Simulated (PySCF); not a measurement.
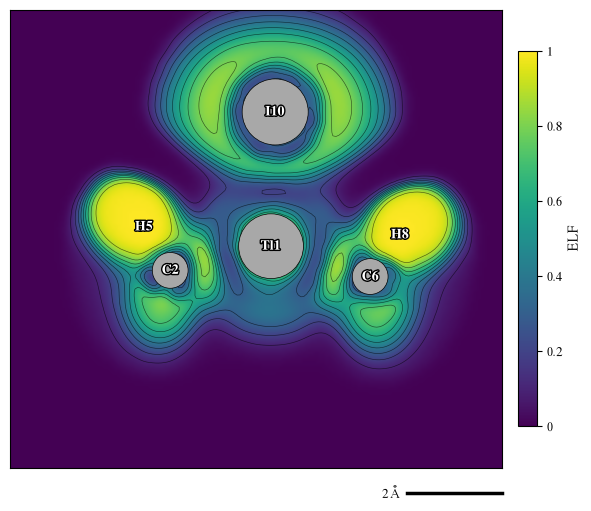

C2H6ITl. ELF on the plane of atoms C6, Tl1 and I10. Grey discs cover the atomic cores.

Core potentials replace the inner electrons of Tl and I.

Computed with RKS PBE0, Tl def2-SVP with ECP60, C def2-SVP, H def2-SVP, I def2-SVP with ECP28; non-relativistic Hamiltonian with scalar-relativistic core potentials where named; density fitting (PySCF 2.14.0).

Input file:

```
mol = gto.M(atom='''
Tl     0.63539     1.10114    -0.34009
C      2.74202     0.54012    -0.42995
H      3.07758     0.62410    -1.47301
H      3.33296     1.21484     0.20373
H      2.82529    -0.49730    -0.08561
C     -0.90454     2.64427    -0.42999
H     -0.99973     2.97681    -1.47305
H     -1.84439     2.19722    -0.08566
H     -0.61610     3.49355     0.20369
I     -0.76313    -1.32253     0.06115''',
    basis={'Tl': 'def2-SVP', 'C': 'def2-SVP', 'H': 'def2-SVP', 'I': 'def2-SVP'},
    ecp={'Tl': 'def2-SVP', 'I': 'def2-SVP'},
    charge=0, spin=0)
mf = dft.RKS(mol, xc='PBE0')
mf.grids.atom_grid = (75, 302)  # f atoms: at least (60, 302), unpruned
mf = mf.density_fit()  # Tl def2-universal-JKFIT, C def2-universal-JKFIT, H def2-universal-JKFIT, I def2-universal-JKFIT
mf.conv_tol = 1e-09; mf.max_cycle = 55
mf.kernel(dm0)
```

Launched as:

```sh
OMP_NUM_THREADS=2 python run.py
```

Describe what can be read from this map.

Answer.
- The section cuts through Tl, C, H and I sites.
- C–Tl (2.18 Å): the ELF peaks at about 0.85 in the valence shell of C, 0.7 Å from its nucleus, and drops to about 0.25 between the two atoms.
- Tl–I (2.83 Å): the ELF peaks at about 0.65 in the valence shell of I, 1.2 Å from its nucleus, and drops to about 0.20 between the two atoms.
- C–H (1.10 Å): the ELF climbs to about 1 towards the hydrogen, as it does in any bond to H; a covalent bond by its length.
- The ELF also peaks beside I10, away from the bonds: lone-pair regions.

The PySCF run behind this (10 atoms in its input) took 22 s on 2 threads of Arm Neoverse V1. The host was shared, so the time is rough.
